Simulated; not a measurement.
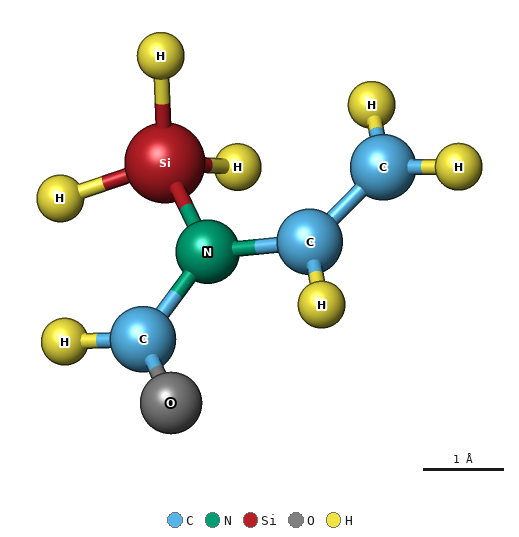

Figure 1. The structure as given in the input (ball-and-stick view, seen at a tilt).

C₃H₇NOSi: molecular dynamics (part 1 of 3)

System: C₃H₇NOSi.
Method: RKS CAM-B3LYP-D4/STO-3G.

It belongs to a series of runs on one base structure; here: dynamics from the start.

**Output**
```
Engine: dft, aarch64-unknown-linux-gnu
Functional definition: CAM-B3LYP
  parameter alpha = 0.19
  parameter beta = 0.46
  parameter omega = 0.33/bohr
  parameter ac = 0.81
  exchange = (1 - alpha - beta)*b88_x + beta*b88_x_sr(omega) + alpha*exact_x + beta*exact_x_lr(omega)
  correlation = (1 - ac)*vwn5_c + ac*lyp_c
these checks for a lower state are left out or cut short: stability, starts, cluster_reference, orbital_swaps, neighbouring_geometries, increment
607 factors; integrals over basis functions are off by at most 1.4e-5 eV
245 factors; integrals over basis functions are off by at most 5.4e-7 eV
mean field evaluation 1: about -14452.6722 eV, gradient 3.5e1 eV
mean field evaluation 2: about -14446.6283 eV, gradient 6.6e1 eV
mean field evaluation 4: about -14456.7163 eV, gradient 2.8e0 eV
mean field evaluation 8: about -14456.6409 eV, gradient 6.9e-2 eV
mean field evaluation 16: about -14456.6409 eV, gradient 1.4e-6 eV
mean field -14456.64090035 eV, -531.2717540246 hartree, gradient 2.5e-6 eV, S^2 0.000000; 0 other end points of the search recorded, 0 dependent functions left out
the calculation of the forces begins
reference -14456.64099589 eV, -531.2717575358 hartree; 27, 27 occupied and 14, 14 virtual orbitals, 607 factors
md step     0: t =     0.00 fs  T =   200.0 K  F+E_penalty+E_count = -14456.90312376 eV  E_kin = 0.284372 eV  conserved = -14456.61875176 eV  (15 SCF iters)
these checks for a lower state are left out or cut short: stability, starts, cluster_reference, orbital_swaps, neighbouring_geometries, increment
607 factors; integrals over basis functions are off by at most 1.3e-5 eV
245 factors; integrals over basis functions are off by at most 5.3e-7 eV
mean field -14456.63032616 eV, -531.2713654304 hartree, gradient 1.9e-6 eV, S^2 0.000000; 0 other end points of the search recorded, 0 dependent functions left out
the calculation of the forces begins
reference -14456.63042186 eV, -531.2713689474 hartree; 27, 27 occupied and 14, 14 virtual orbitals, 607 factors
md step     1: t =     0.50 fs  T =   192.7 K  F+E_penalty+E_count = -14456.89241109 eV  E_kin = 0.273942 eV  conserved = -14456.61846927 eV  (23 SCF iters)
[... from here on the SCF iterations and repeated set-up lines of each step are left out, up to the last step ...]
md step     2: t =     1.00 fs  T =   173.1 K  F+E_penalty+E_count = -14456.86396856 eV  E_kin = 0.246096 eV  conserved = -14456.61787538 eV  (23 SCF iters)
md step     3: t =     1.50 fs  T =   147.5 K  F+E_penalty+E_count = -14456.82690806 eV  E_kin = 0.209728 eV  conserved = -14456.61719131 eV  (23 SCF iters)
md step     4: t =     2.00 fs  T =   123.3 K  F+E_penalty+E_count = -14456.79186936 eV  E_kin = 0.175259 eV  conserved = -14456.61663798 eV  (23 SCF iters)
md step     5: t =     2.50 fs  T =   106.3 K  F+E_penalty+E_count = -14456.76751607 eV  E_kin = 0.151195 eV  conserved = -14456.61637618 eV  (17 SCF iters)
md step     6: t =     3.00 fs  T =    99.6 K  F+E_penalty+E_count = -14456.75797108 eV  E_kin = 0.141598 eV  conserved = -14456.61646568 eV  (16 SCF iters)
md step     7: t =     3.50 fs  T =   102.1 K  F+E_penalty+E_count = -14456.76185352 eV  E_kin = 0.145144 eV  conserved = -14456.61685331 eV  (17 SCF iters)
md step     8: t =     4.00 fs  T =   109.7 K  F+E_penalty+E_count = -14456.77310774 eV  E_kin = 0.155925 eV  conserved = -14456.61739514 eV  (23 SCF iters)
md step     9: t =     4.50 fs  T =   116.5 K  F+E_penalty+E_count = -14456.78329507 eV  E_kin = 0.165699 eV  conserved = -14456.61789671 eV  (23 SCF iters)
md step    10: t =     5.00 fs  T =   117.4 K  F+E_penalty+E_count = -14456.78469155 eV  E_kin = 0.166935 eV  conserved = -14456.61816218 eV  (23 SCF iters)
md step    11: t =     5.50 fs  T =   109.6 K  F+E_penalty+E_count = -14456.77337466 eV  E_kin = 0.155841 eV  conserved = -14456.61805422 eV  (23 SCF iters)
md step    12: t =     6.00 fs  T =    94.5 K  F+E_penalty+E_count = -14456.75129907 eV  E_kin = 0.134366 eV  conserved = -14456.61757041 eV  (23 SCF iters)
md step    13: t =     6.50 fs  T =    77.4 K  F+E_penalty+E_count = -14456.72619248 eV  E_kin = 0.110043 eV  conserved = -14456.61689800 eV  (23 SCF iters)
md step    14: t =     7.00 fs  T =    65.4 K  F+E_penalty+E_count = -14456.70855304 eV  E_kin = 0.093041 eV  conserved = -14456.61636610 eV  (17 SCF iters)
md step    15: t =     7.50 fs  T =    64.2 K  F+E_penalty+E_count = -14456.70660947 eV  E_kin = 0.091310 eV  conserved = -14456.61626189 eV  (16 SCF iters)
md step    16: t =     8.00 fs  T =    74.9 K  F+E_penalty+E_count = -14456.72199115 eV  E_kin = 0.106446 eV  conserved = -14456.61663661 eV  (17 SCF iters)
md step    17: t =     8.50 fs  T =    93.5 K  F+E_penalty+E_count = -14456.74893447 eV  E_kin = 0.132919 eV  conserved = -14456.61727934 eV  (17 SCF iters)
md step    18: t =     9.00 fs  T =   113.3 K  F+E_penalty+E_count = -14456.77742003 eV  E_kin = 0.161032 eV  conserved = -14456.61787846 eV  (23 SCF iters)
md step    19: t =     9.50 fs  T =   127.6 K  F+E_penalty+E_count = -14456.79792466 eV  E_kin = 0.181489 eV  conserved = -14456.61820663 eV  (23 SCF iters)
md step    20: t =    10.00 fs  T =   132.9 K  F+E_penalty+E_count = -14456.80503063 eV  E_kin = 0.188924 eV  conserved = -14456.61819356 eV  (23 SCF iters)
md step    21: t =    10.50 fs  T =   128.9 K  F+E_penalty+E_count = -14456.79868412 eV  E_kin = 0.183209 eV  conserved = -14456.61789356 eV  (23 SCF iters)
md step    22: t =    11.00 fs  T =   118.7 K  F+E_penalty+E_count = -14456.78344478 eV  E_kin = 0.168760 eV  conserved = -14456.61742989 eV  (23 SCF iters)
md step    23: t =    11.50 fs  T =   107.4 K  F+E_penalty+E_count = -14456.76654590 eV  E_kin = 0.152646 eV  conserved = -14456.61695680 eV  (23 SCF iters)
md step    24: t =    12.00 fs  T =   100.0 K  F+E_penalty+E_count = -14456.75540493 eV  E_kin = 0.142130 eV  conserved = -14456.61663248 eV  (16 SCF iters)
md step    25: t =    12.50 fs  T =   100.0 K  F+E_penalty+E_count = -14456.75508929 eV  E_kin = 0.142170 eV  conserved = -14456.61658110 eV  (16 SCF iters)
md step    26: t =    13.00 fs  T =   108.0 K  F+E_penalty+E_count = -14456.76637481 eV  E_kin = 0.153527 eV  conserved = -14456.61684257 eV  (16 SCF iters)
md step    27: t =    13.50 fs  T =   121.1 K  F+E_penalty+E_count = -14456.78515799 eV  E_kin = 0.172194 eV  conserved = -14456.61734007 eV  (23 SCF iters)
md step    28: t =    14.00 fs  T =   134.1 K  F+E_penalty+E_count = -14456.80371765 eV  E_kin = 0.190649 eV  conserved = -14456.61788566 eV  (23 SCF iters)
md step    29: t =    14.50 fs  T =   141.2 K  F+E_penalty+E_count = -14456.81368134 eV  E_kin = 0.200749 eV  conserved = -14456.61823890 eV  (23 SCF iters)
md step    30: t =    15.00 fs  T =   138.8 K  F+E_penalty+E_count = -14456.80975733 eV  E_kin = 0.197369 eV  conserved = -14456.61820566 eV  (23 SCF iters)
md step    31: t =    15.50 fs  T =   127.5 K  F+E_penalty+E_count = -14456.79266792 eV  E_kin = 0.181231 eV  conserved = -14456.61775243 eV  (23 SCF iters)
md step    32: t =    16.00 fs  T =   112.0 K  F+E_penalty+E_count = -14456.76954110 eV  E_kin = 0.159244 eV  conserved = -14456.61707505 eV  (23 SCF iters)
md step    33: t =    16.50 fs  T =    99.5 K  F+E_penalty+E_count = -14456.75082433 eV  E_kin = 0.141493 eV  conserved = -14456.61653122 eV  (16 SCF iters)
md step    34: t =    17.00 fs  T =    95.7 K  F+E_penalty+E_count = -14456.74485204 eV  E_kin = 0.136034 eV  conserved = -14456.61642319 eV  (15 SCF iters)
md step    35: t =    17.50 fs  T =   101.7 K  F+E_penalty+E_count = -14456.75330564 eV  E_kin = 0.144548 eV  conserved = -14456.61678710 eV  (15 SCF iters)
md step    36: t =    18.00 fs  T =   113.7 K  F+E_penalty+E_count = -14456.77060851 eV  E_kin = 0.161730 eV  conserved = -14456.61738851 eV  (15 SCF iters)
md step    37: t =    18.50 fs  T =   125.5 K  F+E_penalty+E_count = -14456.78736699 eV  E_kin = 0.178514 eV  conserved = -14456.61791225 eV  (23 SCF iters)
md step    38: t =    19.00 fs  T =   131.3 K  F+E_penalty+E_count = -14456.79515962 eV  E_kin = 0.186672 eV  conserved = -14456.61815234 eV  (23 SCF iters)
md step    39: t =    19.50 fs  T =   128.1 K  F+E_penalty+E_count = -14456.78984697 eV  E_kin = 0.182071 eV  conserved = -14456.61806629 eV  (23 SCF iters)
md step    40: t =    20.00 fs  T =   116.5 K  F+E_penalty+E_count = -14456.77242000 eV  E_kin = 0.165587 eV  conserved = -14456.61772729 eV  (23 SCF iters)
md step    41: t =    20.50 fs  T =   100.0 K  F+E_penalty+E_count = -14456.74797932 eV  E_kin = 0.142165 eV  conserved = -14456.61725788 eV  (23 SCF iters)
md step    42: t =    21.00 fs  T =    83.7 K  F+E_penalty+E_count = -14456.72382997 eV  E_kin = 0.118964 eV  conserved = -14456.61678958 eV  (16 SCF iters)
md step    43: t =    21.50 fs  T =    72.6 K  F+E_penalty+E_count = -14456.70734524 eV  E_kin = 0.103243 eV  conserved = -14456.61644928 eV  (16 SCF iters)
md step    44: t =    22.00 fs  T =    70.5 K  F+E_penalty+E_count = -14456.70388827 eV  E_kin = 0.100289 eV  conserved = -14456.61634745 eV  (15 SCF iters)
md step    45: t =    22.50 fs  T =    78.5 K  F+E_penalty+E_count = -14456.71504138 eV  E_kin = 0.111674 eV  conserved = -14456.61654851 eV  (15 SCF iters)
md step    46: t =    23.00 fs  T =    94.5 K  F+E_penalty+E_count = -14456.73762990 eV  E_kin = 0.134303 eV  conserved = -14456.61702670 eV  (15 SCF iters)
md step    47: t =    23.50 fs  T =   113.2 K  F+E_penalty+E_count = -14456.76420155 eV  E_kin = 0.160905 eV  conserved = -14456.61763684 eV  (23 SCF iters)
md step    48: t =    24.00 fs  T =   128.2 K  F+E_penalty+E_count = -14456.78534188 eV  E_kin = 0.182301 eV  conserved = -14456.61814118 eV  (23 SCF iters)
md step    49: t =    24.50 fs  T =   134.3 K  F+E_penalty+E_count = -14456.79335637 eV  E_kin = 0.190994 eV  conserved = -14456.61830614 eV  (23 SCF iters)
md step    50: t =    25.00 fs  T =   129.8 K  F+E_penalty+E_count = -14456.78581717 eV  E_kin = 0.184591 eV  conserved = -14456.61803370 eV  (23 SCF iters)
md step    51: t =    25.50 fs  T =   117.6 K  F+E_penalty+E_count = -14456.76697745 eV  E_kin = 0.167156 eV  conserved = -14456.61745153 eV  (23 SCF iters)
md step    52: t =    26.00 fs  T =   103.6 K  F+E_penalty+E_count = -14456.74577216 eV  E_kin = 0.147285 eV  conserved = -14456.61686755 eV  (23 SCF iters)
md step    53: t =    26.50 fs  T =    94.0 K  F+E_penalty+E_count = -14456.73115667 eV  E_kin = 0.133642 eV  conserved = -14456.61658069 eV  (23 SCF iters)
md step    54: t =    27.00 fs  T =    91.9 K  F+E_penalty+E_count = -14456.72758836 eV  E_kin = 0.130626 eV  conserved = -14456.61668833 eV  (23 SCF iters)
md step    55: t =    27.50 fs  T =    96.2 K  F+E_penalty+E_count = -14456.73347659 eV  E_kin = 0.136832 eV  conserved = -14456.61705567 eV  (23 SCF iters)
md step    56: t =    28.00 fs  T =   103.2 K  F+E_penalty+E_count = -14456.74309578 eV  E_kin = 0.146796 eV  conserved = -14456.61745235 eV  (23 SCF iters)
md step    57: t =    28.50 fs  T =   108.5 K  F+E_penalty+E_count = -14456.75005764 eV  E_kin = 0.154312 eV  conserved = -14456.61770231 eV  (23 SCF iters)
md step    58: t =    29.00 fs  T =   109.1 K  F+E_penalty+E_count = -14456.75010790 eV  E_kin = 0.155164 eV  conserved = -14456.61774221 eV  (23 SCF iters)
md step    59: t =    29.50 fs  T =   104.3 K  F+E_penalty+E_count = -14456.74226220 eV  E_kin = 0.148303 eV  conserved = -14456.61759889 eV  (23 SCF iters)
md step    60: t =    30.00 fs  T =    95.4 K  F+E_penalty+E_count = -14456.72851413 eV  E_kin = 0.135615 eV  conserved = -14456.61734110 eV  (23 SCF iters)
md step    61: t =    30.50 fs  T =    85.1 K  F+E_penalty+E_count = -14456.71280010 eV  E_kin = 0.120935 eV  conserved = -14456.61704538 eV  (23 SCF iters)
md step    62: t =    31.00 fs  T =    76.6 K  F+E_penalty+E_count = -14456.69977337 eV  E_kin = 0.108848 eV  conserved = -14456.61678150 eV  (15 SCF iters)
md step    63: t =    31.50 fs  T =    72.8 K  F+E_penalty+E_count = -14456.69362965 eV  E_kin = 0.103508 eV  conserved = -14456.61661664 eV  (15 SCF iters)
md step    64: t =    32.00 fs  T =    75.6 K  F+E_penalty+E_count = -14456.69698084 eV  E_kin = 0.107508 eV  conserved = -14456.61661595 eV  (15 SCF iters)
md step    65: t =    32.50 fs  T =    85.0 K  F+E_penalty+E_count = -14456.70982094 eV  E_kin = 0.120861 eV  conserved = -14456.61681931 eV  (15 SCF iters)
md step    66: t =    33.00 fs  T =    98.8 K  F+E_penalty+E_count = -14456.72896574 eV  E_kin = 0.140467 eV  conserved = -14456.61719406 eV  (23 SCF iters)
md step    67: t =    33.50 fs  T =   113.0 K  F+E_penalty+E_count = -14456.74864403 eV  E_kin = 0.160713 eV  conserved = -14456.61760459 eV  (23 SCF iters)
md step    68: t =    34.00 fs  T =   123.5 K  F+E_penalty+E_count = -14456.76261887 eV  E_kin = 0.175546 eV  conserved = -14456.61785343 eV  (23 SCF iters)
md step    69: t =    34.50 fs  T =   127.5 K  F+E_penalty+E_count = -14456.76715489 eV  E_kin = 0.181322 eV  conserved = -14456.61780119 eV  (23 SCF iters)
md step    70: t =    35.00 fs  T =   125.7 K  F+E_penalty+E_count = -14456.76304394 eV  E_kin = 0.178739 eV  conserved = -14456.61748479 eV  (23 SCF iters)
md step    71: t =    35.50 fs  T =   121.2 K  F+E_penalty+E_count = -14456.75500288 eV  E_kin = 0.172262 eV  conserved = -14456.61711406 eV  (23 SCF iters)
md step    72: t =    36.00 fs  T =   117.6 K  F+E_penalty+E_count = -14456.74854650 eV  E_kin = 0.167166 eV  conserved = -14456.61691933 eV  (23 SCF iters)
md step    73: t =    36.50 fs  T =   116.9 K  F+E_penalty+E_count = -14456.74655310 eV  E_kin = 0.166267 eV  conserved = -14456.61698254 eV  (23 SCF iters)
md step    74: t =    37.00 fs  T =   118.6 K  F+E_penalty+E_count = -14456.74797776 eV  E_kin = 0.168641 eV  conserved = -14456.61720703 eV  (23 SCF iters)
md step    75: t =    37.50 fs  T =   120.2 K  F+E_penalty+E_count = -14456.74921713 eV  E_kin = 0.170866 eV  conserved = -14456.61742380 eV  (23 SCF iters)
md step    76: t =    38.00 fs  T =   119.2 K  F+E_penalty+E_count = -14456.74664467 eV  E_kin = 0.169424 eV  conserved = -14456.61750868 eV  (23 SCF iters)
md step    77: t =    38.50 fs  T =   114.4 K  F+E_penalty+E_count = -14456.73857850 eV  E_kin = 0.162636 eV  conserved = -14456.61742771 eV  (23 SCF iters)
md step    78: t =    39.00 fs  T =   106.4 K  F+E_penalty+E_count = -14456.72591231 eV  E_kin = 0.151316 eV  conserved = -14456.61722306 eV  (23 SCF iters)
md step    79: t =    39.50 fs  T =    97.2 K  F+E_penalty+E_count = -14456.71154945 eV  E_kin = 0.138262 eV  conserved = -14456.61697643 eV  (23 SCF iters)
md step    80: t =    40.00 fs  T =    89.4 K  F+E_penalty+E_count = -14456.69918264 eV  E_kin = 0.127088 eV  conserved = -14456.61676754 eV  (16 SCF iters)
md step    81: t =    40.50 fs  T =    85.1 K  F+E_penalty+E_count = -14456.69203048 eV  E_kin = 0.120982 eV  conserved = -14456.61665060 eV  (16 SCF iters)
md step    82: t =    41.00 fs  T =    85.7 K  F+E_penalty+E_count = -14456.69195425 eV  E_kin = 0.121832 eV  conserved = -14456.61664455 eV  (16 SCF iters)
md step    83: t =    41.50 fs  T =    91.3 K  F+E_penalty+E_count = -14456.69909889 eV  E_kin = 0.129840 eV  conserved = -14456.61674403 eV  (23 SCF iters)
md step    84: t =    42.00 fs  T =   100.9 K  F+E_penalty+E_count = -14456.71191868 eV  E_kin = 0.143522 eV  conserved = -14456.61693623 eV  (23 SCF iters)
md step    85: t =    42.50 fs  T =   112.5 K  F+E_penalty+E_count = -14456.72739171 eV  E_kin = 0.159915 eV  conserved = -14456.61719514 eV  (23 SCF iters)
md step    86: t =    43.00 fs  T =   123.1 K  F+E_penalty+E_count = -14456.74148407 eV  E_kin = 0.175050 eV  conserved = -14456.61746070 eV  (22 SCF iters)
md step    87: t =    43.50 fs  T =   130.1 K  F+E_penalty+E_count = -14456.75015077 eV  E_kin = 0.184959 eV  conserved = -14456.61762868 eV  (23 SCF iters)
md step    88: t =    44.00 fs  T =   131.7 K  F+E_penalty+E_count = -14456.75093171 eV  E_kin = 0.187230 eV  conserved = -14456.61759866 eV  (23 SCF iters)
md step    89: t =    44.50 fs  T =   128.3 K  F+E_penalty+E_count = -14456.74440240 eV  E_kin = 0.182390 eV  conserved = -14456.61736082 eV  (23 SCF iters)
md step    90: t =    45.00 fs  T =   122.3 K  F+E_penalty+E_count = -14456.73424267 eV  E_kin = 0.173959 eV  conserved = -14456.61703369 eV  (23 SCF iters)
md step    91: t =    45.50 fs  T =   117.3 K  F+E_penalty+E_count = -14456.72542753 eV  E_kin = 0.166725 eV  conserved = -14456.61679283 eV  (23 SCF iters)
md step    92: t =    46.00 fs  T =   115.5 K  F+E_penalty+E_count = -14456.72158752 eV  E_kin = 0.164232 eV  conserved = -14456.61675068 eV  (23 SCF iters)
md step    93: t =    46.50 fs  T =   117.5 K  F+E_penalty+E_count = -14456.72327759 eV  E_kin = 0.167080 eV  conserved = -14456.61689892 eV  (23 SCF iters)
md step    94: t =    47.00 fs  T =   121.6 K  F+E_penalty+E_count = -14456.72804829 eV  E_kin = 0.172954 eV  conserved = -14456.61713754 eV  (23 SCF iters)
md step    95: t =    47.50 fs  T =   125.2 K  F+E_penalty+E_count = -14456.73196858 eV  E_kin = 0.178061 eV  conserved = -14456.61733364 eV  (23 SCF iters)
md step    96: t =    48.00 fs  T =   126.0 K  F+E_penalty+E_count = -14456.73168443 eV  E_kin = 0.179131 eV  conserved = -14456.61738471 eV  (23 SCF iters)
md step    97: t =    48.50 fs  T =   123.1 K  F+E_penalty+E_count = -14456.72603547 eV  E_kin = 0.174992 eV  conserved = -14456.61726491 eV  (23 SCF iters)
md step    98: t =    49.00 fs  T =   117.5 K  F+E_penalty+E_count = -14456.71650125 eV  E_kin = 0.167027 eV  conserved = -14456.61703470 eV  (24 SCF iters)
md step    99: t =    49.50 fs  T =   111.4 K  F+E_penalty+E_count = -14456.70632949 eV  E_kin = 0.158357 eV  conserved = -14456.61680293 eV  (24 SCF iters)
md step   100: t =    50.00 fs  T =   107.1 K  F+E_penalty+E_count = -14456.69890371 eV  E_kin = 0.152278 eV  conserved = -14456.61666648 eV  (24 SCF iters)
md step   101: t =    50.50 fs  T =   106.1 K  F+E_penalty+E_count = -14456.69624484 eV  E_kin = 0.150797 eV  conserved = -14456.61666742 eV  (23 SCF iters)
md step   102: t =    51.00 fs  T =   108.3 K  F+E_penalty+E_count = -14456.69833102 eV  E_kin = 0.153951 eV  conserved = -14456.61678063 eV  (23 SCF iters)
md step   103: t =    51.50 fs  T =   112.6 K  F+E_penalty+E_count = -14456.70342311 eV  E_kin = 0.160098 eV  conserved = -14456.61693964 eV  (23 SCF iters)
md step   104: t =    52.00 fs  T =   117.3 K  F+E_penalty+E_count = -14456.70905312 eV  E_kin = 0.166851 eV  conserved = -14456.61707452 eV  (23 SCF iters)
md step   105: t =    52.50 fs  T =   121.0 K  F+E_penalty+E_count = -14456.71308675 eV  E_kin = 0.172110 eV  conserved = -14456.61714594 eV  (23 SCF iters)
md step   106: t =    53.00 fs  T =   122.9 K  F+E_penalty+E_count = -14456.71436386 eV  E_kin = 0.174701 eV  conserved = -14456.61714927 eV  (23 SCF iters)
md step   107: t =    53.50 fs  T =   122.7 K  F+E_penalty+E_count = -14456.71281505 eV  E_kin = 0.174521 eV  conserved = -14456.61709836 eV  (23 SCF iters)
md step   108: t =    54.00 fs  T =   121.2 K  F+E_penalty+E_count = -14456.70926229 eV  E_kin = 0.172354 eV  conserved = -14456.61701168 eV  (23 SCF iters)
md step   109: t =    54.50 fs  T =   119.3 K  F+E_penalty+E_count = -14456.70510203 eV  E_kin = 0.169563 eV  conserved = -14456.61691214 eV  (23 SCF iters)
md step   110: t =    55.00 fs  T =   117.9 K  F+E_penalty+E_count = -14456.70189987 eV  E_kin = 0.167685 eV  conserved = -14456.61682939 eV  (23 SCF iters)
md step   111: t =    55.50 fs  T =   118.1 K  F+E_penalty+E_count = -14456.70088900 eV  E_kin = 0.167933 eV  conserved = -14456.61679655 eV  (23 SCF iters)
md step   112: t =    56.00 fs  T =   120.0 K  F+E_penalty+E_count = -14456.70244569 eV  E_kin = 0.170675 eV  conserved = -14456.61683650 eV  (23 SCF iters)
```

Timing: the CAM-B3LYP-D4/STO-3G dynamics run behind this (13 atoms in its input) took 11 min of wall time on one thread of Arm Neoverse V1, with a peak memory of 0.1 GiB. Launch command: `dft run input.yaml --threads 1 --pin off --max-ram 2048MiB --backend cpu --events-out ev --progress --plain --runs-dir out`. The host was shared, and the program was a development build.
